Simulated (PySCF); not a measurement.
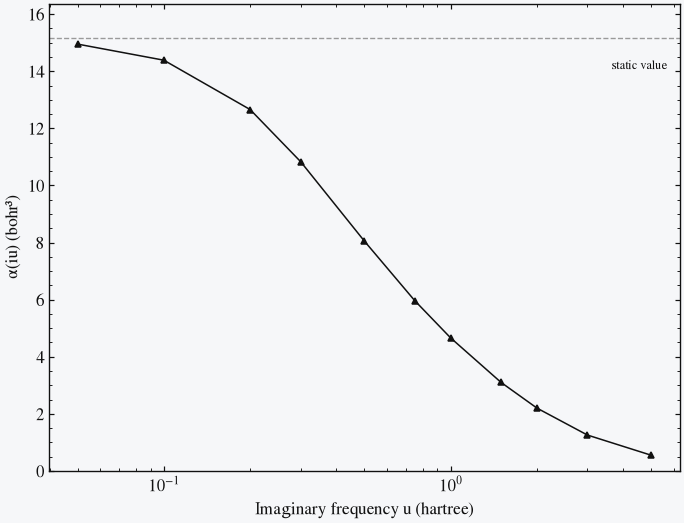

Dipole polarisability at imaginary frequency of an atom or ion with 76 electrons in the configuration [Xe] 4f¹⁴ 5d⁷ 6s. Coupled response at the PBE level; PySCF, aug-cc-pwCVDZ-PP with a 60-electron core potential, unrestricted single determinants, no spin-orbit coupling.

Q: Which species is it, and what does the curve give?

A: Pt III (Pt²⁺). The static dipole polarisability is 15.2 bohr³; α(iu) falls to half of it near u = 0.55 hartree. The Casimir–Polder integral gives C₆ = 102 hartree bohr⁶ for two such species.
